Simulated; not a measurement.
CH5F2GeN (SMILES [CH3][Ge]([NH2])([F])[F])

Input file:

```
crystal:
  periodic: [false, false, false]
  atoms:
    - {symbol: C, position_ang: [-1.500875, -0.210303, 0.038923]}
    - {symbol: Ge, position_ang: [0.309231, 0.220411, -0.428361]}
    - {symbol: N, position_ang: [1.588742, -0.379278, 0.694451]}
    - {symbol: F, position_ang: [0.734917, -0.429639, -1.970747]}
    - {symbol: F, position_ang: [0.413500, 1.935144, -0.689717]}
    - {symbol: H, position_ang: [-1.748983, 0.222297, 1.008579]}
    - {symbol: H, position_ang: [-1.620080, -1.292314, 0.085632]}
    - {symbol: H, position_ang: [-2.171976, 0.200071, -0.714982]}
    - {symbol: H, position_ang: [2.531126, -0.293244, 0.340132]}
    - {symbol: H, position_ang: [1.547597, -0.024345, 1.638991]}
basis:
  gaussian: {orbitals: def2-TZVPP}
hamiltonian: {xc: pbe0, dispersion: d4}
output: {orbitals: {seedname: orbitals}}
```

Run with:

```sh
dft run in.yaml --threads 4 --pin off --events-out ev --progress --plain --max-ram 10444MiB
```

Geometry: PBE0-D4/def2-TZVP.

Level of theory: RKS PBE0-D4/def2-TZVPP.

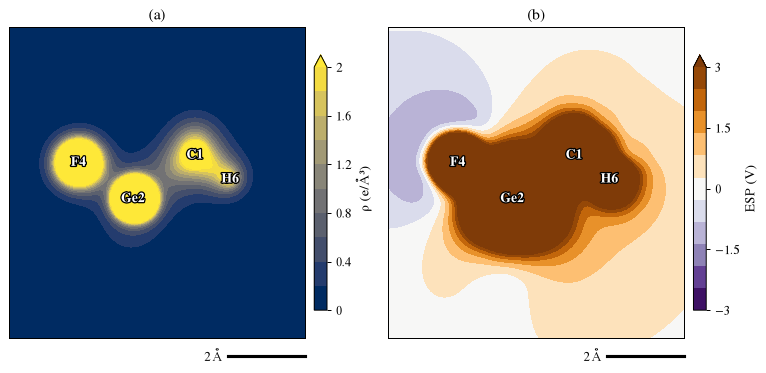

Figure 1. (a) electron density; (b) molecular electrostatic potential on the plane of atoms C1, Ge2 and F4.

What do the fields say about this system?

The plane passes through C, Ge, F and H nuclei. Ge–F (1.73 Å): the density is about 1 e/Å³ at the midpoint. C–Ge (1.92 Å): ρ is about 0.94 e/Å³ halfway. C–H (1.09 Å): the density is about 2 e/Å³ at the midpoint. In this plane, outside the dense part of the molecule, the potential is most negative (−1.4 V) near F4.

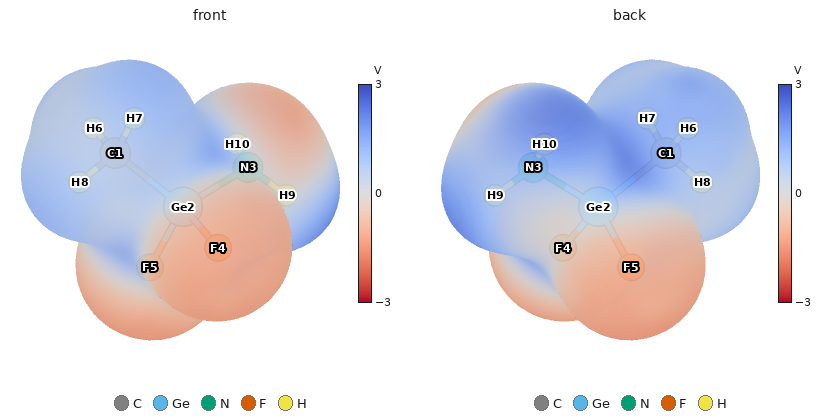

Figure 2. The molecular electrostatic potential painted on the density surface at 0.002 e/bohr³, seen from the front and from behind; the colour scale runs from red (negative) to blue (positive).

Which sites attract a positive test charge, and which a negative one?

A positive charge is drawn to the negative regions and a negative charge to the positive ones. The most negative region (about −1.3 V) lies over F4 and F5, the most positive (about +2.1 V) over Ge2 and H10.

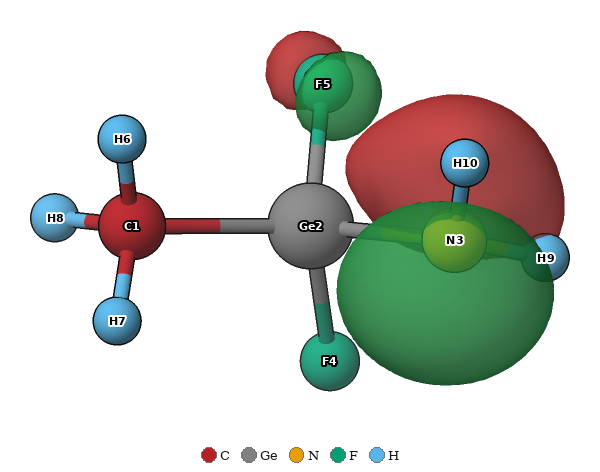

Figure 3. The HOMO at ±0.15 Å⁻³ᐟ² (green and red are the two phases), seen from one side.

Describe this orbital and give its energy.

By Hirshfeld shares it lies mainly on N3 (about 70 %) and Ge2 (about 10 %); largely a lone pair of N3. Its energy is −8.25 eV.

Cost: the PBE0-D4/def2-TZVPP single point behind this (10 atoms in its input) took 3.3 s (wall time) on 4 threads of Arm Neoverse V1. The host was shared, so the time is rough. The program was a development build.
